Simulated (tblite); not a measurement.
## Run report: N2, frequency calculation

N2 (nitrogen molecule), SMILES N#N, computed with GFN2-xTB harmonic vibrations, gas phase (tblite 0.8.0).

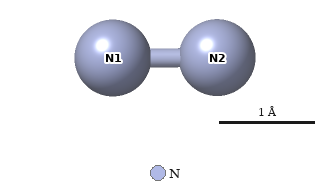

Figure 1. The structure (ball-and-stick view, seen on its broad side; atoms are numbered from 1 in the order of the input).

## Input file
```
{"job": {"kind": "ir", "xc": "GFN2-xTB", "basis": "xTB"}, "charge": 0, "multiplicity": 1}
N      0.551756    -0.005864    -0.005586
N     -0.546243     0.008401    -0.022711
```

The first line tells a small driver script what to run in tblite; the rest is the geometry in Å.

Run on 1 CPU thread, shared host.

Run as:
```bash
OMP_NUM_THREADS=1 python <driver script> task.json out
```

## Output
```
mode    cm-1     km/mol
  1    2438.1      0.00
ZPE 14.583  H(298)-E 23.260  G(298)-E -33.857 kJ/mol  S 191.57 J/(mol K)
```

## Key numbers

```csv
quantity,value
outcome,converged
total energy,−156.8447 eV
zero-point energy,3.4850 kcal/mol
peak memory,0.19 GiB
```

Cost: the GFN2-xTB harmonic vibrations run behind this (2 atoms in its input) took 0.05 s (wall time) on one thread of Arm Neoverse V1. The machine was shared with other jobs.
